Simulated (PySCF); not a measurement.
Run report: WOF$_{5}$ (charge −2), geometry relaxation

System: WOF$_{5}$, charge −2, multiplicity 2.
Method: PBE0-D3(BJ)/def2-SVP geometry optimisation, gas phase (PySCF 2.14.0).

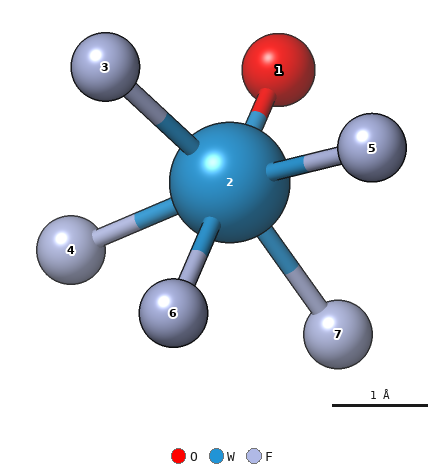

**Figure 1.** The input geometry (ball-and-stick view, seen at a tilt; atoms are numbered from 1 in the order of the input). Sticks mark near contacts. Bond lengths as drawn: F–W 2.01 to 2.11 Å and O–W 1.71 Å.

### Input
```
{"job": {"xc": "PBE0", "basis": "def2-SVP", "d3": "d3bj", "grid": 1, "maxiter": 30, "shake": 0.01, "kind": "geom"}, "charge": -2, "multiplicity": 2}
O      0.325450    -0.514830    -1.817030
W      0.027370    -0.056420    -0.201250
F      1.771150     1.070450     0.079570
F     -0.974270     1.746190    -0.564250
F      0.983030    -1.708760     0.689700
F     -0.291950     0.466880     1.713870
F     -1.806820    -1.032610     0.049470
```

The first line tells a small driver script what to run in PySCF; the rest is the geometry in Å.

Run on 1 CPU thread, shared host.

Command:
```bash
OMP_NUM_THREADS=1 python <driver script> task.json out
```

### Output
```
step   0  E = -640.76669315  max force = 0.067877
step   1  E = -640.78656325  max force = 0.005902
step   2  E = -640.78638452  max force = 0.004306
step   3  E = -640.78691614  max force = 0.002720
step   4  E = -640.78690269  max force = 0.003271
step   5  E = -640.78712716  max force = 0.001267
step   6  E = -640.78711720  max force = 0.000703
step   7  E = -640.78713357  max force = 0.000332
optimisation converged
```

### Trajectory as extended XYZ (Å, eV, eV/Å), 8 frames, from step=0 to step=7
```
7
Properties=species:S:1:pos:R:3:forces:R:3 step=0 energy=-17436.14984
O     0.3255   -0.5148   -1.8170    0.1455  -0.3002  -1.1935
W     0.0274   -0.0564   -0.2013   -0.3416   0.9505   3.4904
F     1.7712    1.0704    0.0796   -1.5345  -1.1126  -0.4966
F    -0.9743    1.7462   -0.5643    0.8853  -1.7586   0.0319
F     0.9830   -1.7088    0.6897   -0.8996   1.5217  -1.0493
F    -0.2919    0.4669    1.7139    0.0479  -0.1224  -0.2805
F    -1.8068   -1.0326    0.0495    1.6972   0.8215  -0.5023
7
Properties=species:S:1:pos:R:3:forces:R:3 step=1 energy=-17436.69053
O     0.3257   -0.4934   -1.8083   -0.0141  -0.0392  -0.0829
W     0.0280   -0.0385   -0.1590    0.0727  -0.1187   0.3035
F     1.7329    0.9600    0.0754   -0.2031   0.0236  -0.0695
F    -1.0012    1.6094   -0.5839    0.1780  -0.0794   0.0470
F     0.9759   -1.5895    0.6596   -0.1867   0.1276  -0.1719
F    -0.2960    0.4696    1.7535   -0.0271   0.0867   0.0502
F    -1.7310   -0.9470    0.0127    0.1803  -0.0006  -0.0763
7
Properties=species:S:1:pos:R:3:forces:R:3 step=2 energy=-17436.68567
O     0.3177   -0.5317   -1.7999    0.0243   0.1154  -0.0796
W     0.0283   -0.0485   -0.1545    0.0719   0.2150  -0.0537
F     1.6538    1.0511    0.0659    0.2214  -0.0616  -0.0364
F    -0.8880    1.6569   -0.5416   -0.1866   0.0368  -0.1534
F     0.9126   -1.6279    0.6253    0.1134  -0.1513   0.1728
F    -0.3014    0.4798    1.7569   -0.0569  -0.1124   0.0780
F    -1.6886   -1.0091   -0.0020   -0.1875  -0.0419   0.0724
7
Properties=species:S:1:pos:R:3:forces:R:3 step=3 energy=-17436.70013
O     0.3279   -0.4815   -1.8072   -0.0413  -0.0830   0.0669
W     0.0287   -0.0455   -0.1495    0.0545   0.0822  -0.1399
F     1.6880    1.0127    0.0502    0.0776   0.0076   0.1004
F    -0.9226    1.6343   -0.5796   -0.0916   0.0583   0.0546
F     0.9267   -1.6135    0.6522    0.0486  -0.0948  -0.0109
F    -0.3108    0.4502    1.7708    0.0027   0.0816  -0.0316
F    -1.7036   -0.9863    0.0131   -0.0504  -0.0519  -0.0396
7
Properties=species:S:1:pos:R:3:forces:R:3 step=4 energy=-17436.69977
O     0.3215   -0.5095   -1.8054    0.0206   0.0959   0.0122
W     0.0324   -0.0374   -0.1569   -0.0331  -0.1365   0.1682
F     1.7210    0.9783    0.0895   -0.1167   0.0027  -0.0997
F    -0.9775    1.6227   -0.5656    0.1370  -0.0570  -0.0258
F     0.9581   -1.6038    0.6426   -0.0970   0.0996  -0.0405
F    -0.3038    0.4841    1.7566   -0.0216  -0.0417  -0.0253
F    -1.7175   -0.9638   -0.0109    0.1109   0.0369   0.0107
7
Properties=species:S:1:pos:R:3:forces:R:3 step=5 energy=-17436.70587
O     0.3271   -0.4990   -1.8042   -0.0039   0.0198  -0.0189
W     0.0311   -0.0411   -0.1535    0.0036  -0.0339   0.0651
F     1.7046    0.9975    0.0720   -0.0265  -0.0053  -0.0048
F    -0.9473    1.6322   -0.5686    0.0291  -0.0180  -0.0084
F     0.9390   -1.6124    0.6456   -0.0262   0.0290  -0.0150
F    -0.3116    0.4717    1.7604   -0.0039   0.0020  -0.0049
F    -1.7085   -0.9785   -0.0016    0.0278   0.0063  -0.0131
7
Properties=species:S:1:pos:R:3:forces:R:3 step=6 energy=-17436.70560
O     0.3225   -0.4920   -1.8065    0.0354  -0.0005   0.0110
W     0.0320   -0.0422   -0.1521   -0.0038  -0.0019  -0.0110
F     1.6997    1.0009    0.0815    0.0150  -0.0081  -0.0148
F    -0.9361    1.6329   -0.5760   -0.0099   0.0229   0.0212
F     0.9321   -1.6133    0.6491    0.0126  -0.0222  -0.0128
F    -0.3114    0.4674    1.7627   -0.0362   0.0139  -0.0076
F    -1.7045   -0.9830   -0.0086   -0.0132  -0.0040   0.0140
7
Properties=species:S:1:pos:R:3:forces:R:3 step=7 energy=-17436.70605
O     0.3277   -0.4928   -1.8054    0.0100   0.0051   0.0066
W     0.0318   -0.0422   -0.1520    0.0014  -0.0021  -0.0110
F     1.7005    1.0000    0.0781    0.0118  -0.0025   0.0031
F    -0.9365    1.6338   -0.5723   -0.0072   0.0148   0.0049
F     0.9321   -1.6143    0.6471    0.0083  -0.0171   0.0006
F    -0.3161    0.4685    1.7616   -0.0146   0.0081  -0.0036
F    -1.7050   -0.9825   -0.0070   -0.0097  -0.0063  -0.0007
```

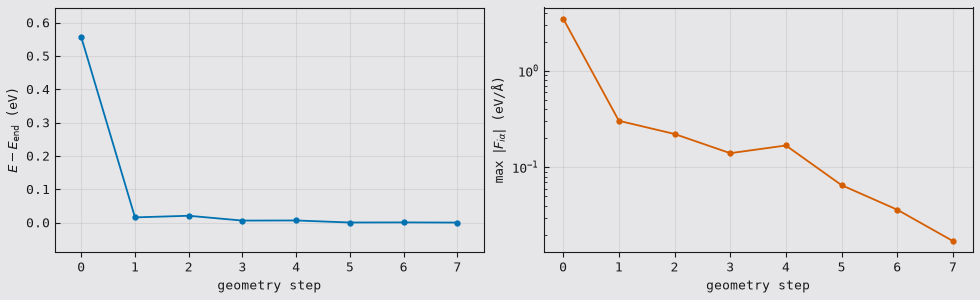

**Figure 2.** Progress of the relaxation, step by step (steps are counted from 0).

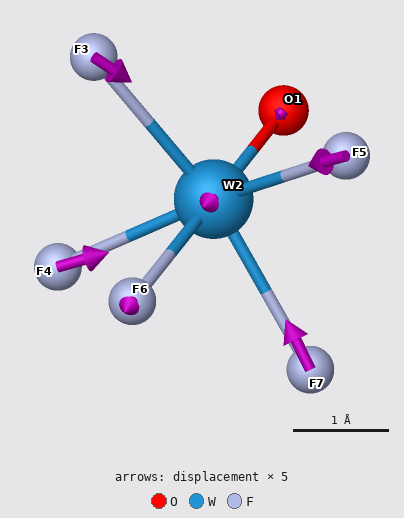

**Figure 3.** The starting structure with the displacements as pink arrows, magnified 5 times (ball-and-stick view, seen at a tilt). The two geometries are laid on each other by the best rigid fit. The energy falls by 0.556 eV in 7 geometry steps. Largest force component: 3.5 eV/Å at the start, 0.017 eV/Å at the end. The largest moves after the best rigid fit, 0.12 Å, are those of F4, F5 and F7. Largest moves by element: F 0.12 Å, W 0.05 Å, O 0.03 Å. Distances before and after: W2–F5 2.106 → 1.980 Å, W2–F3 2.095 → 1.981 Å, W2–F4 2.094 → 1.981 Å, O1–W2 1.706 → 1.739 Å. Among the angles that change: F3–W2–F7 164.6° → 168.6°, F4–W2–F5 164.9° → 168.4°, O1–W2–F4 98.7° → 95.8°. (Atoms are counted from 1 in the order of the input.)

### Results in brief

| quantity | value |
| --- | --- |
| outcome | converged |
| total energy | −640.787134 hartree |
| ⟨S²⟩ | 0.755 |
| point group | C4v |
| wall time | 1.8 min |
| peak memory | 0.53 GiB |

Hardware: one thread of Arm Neoverse V2. The machine was shared with other jobs.
